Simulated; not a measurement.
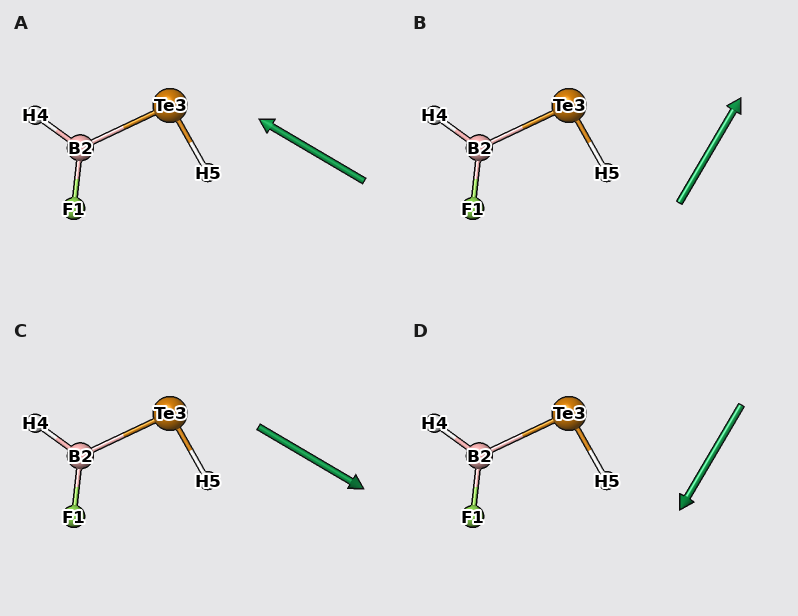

The same molecule four times, each with an arrow. Computed geometry: PBE0-D4/def2-TZVP optimisation. No frequency run is at hand to confirm it as a minimum. Properties computed with RKS PBE0-D4/def2-TZVP, core potentials on Te.

Which arrow points along the dipole moment, from the negative to the positive end?

B. The dipole moment is 0.61 D; it points from the side of F1 to the side of Te3 (the outermost atoms at the two ends).

Run time: the PBE0-D4/def2-TZVP relaxation behind this (5 atoms in its input) took 22 s on 2 threads of Intel Xeon Platinum 8259CL. The host was shared with other jobs. The program was a development build.
